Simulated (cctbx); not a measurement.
# Bonding in the diffraction of Si₃N₄

Si₃N₄ (space group P6₃/m, No. 176); a = 7.684 Å and c = 2.937 Å. Static structure factors of the conventional cell, from a PBE density from GPAW (a 550 eV cutoff and 3 × 3 × 6 k-points), are set against those of free spherical atoms at the same places. The cell and the atoms were relaxed with PBE first. The right panel gives the relative changes of the structure factors for X-rays and for electrons, without the weakest reflections.

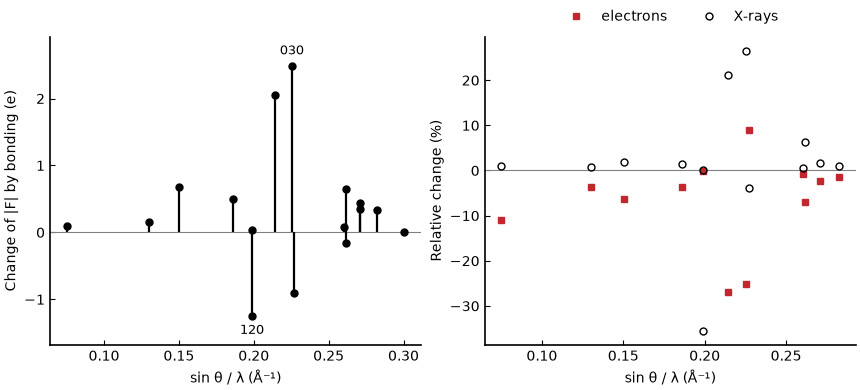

Among the reflections shown the largest change is on 030: |F| goes from 9.38 to 11.87 e, a change of +26.6 %.

```
reflection  d (Å)  free atoms (e)  crystal (e)  change (e)
       010  6.655           10.60        10.70       0.100
       110  3.842           18.34        18.49       0.158
       020  3.328           35.24        35.91       0.673
       011  2.687           32.18        32.67       0.495
       120  2.515            3.51         2.26      −1.250
       210  2.515           47.97        48.01       0.041
       111  2.333            9.64        11.69       2.049
       030  2.218            9.38        11.87       2.490
```

Unless a measurement is named, the values are calculated.

Wall times in the study that this comes from, which may hold more runs than are used here (Si3N4), on shared hosts:

| program | run | level | atoms | k-mesh | cutoff | hardware | wall time |
| --- | --- | --- | --- | --- | --- | --- | --- |
| GPAW | SCF and density | PBE | 14 | 6×3×3 | 550 eV | 4 MPI ranks of Intel Xeon Platinum 8259CL at 2.50GHz (Skylake/Cascade Lake) | 28 s |
| cctbx | structure factors | – | – | – | – | 1 thread of Intel Xeon Platinum 8259CL at 2.50GHz (Skylake/Cascade Lake) | 0.33 s |

Each time is that of one step. Some steps read the files of earlier runs, which need not all be listed here.
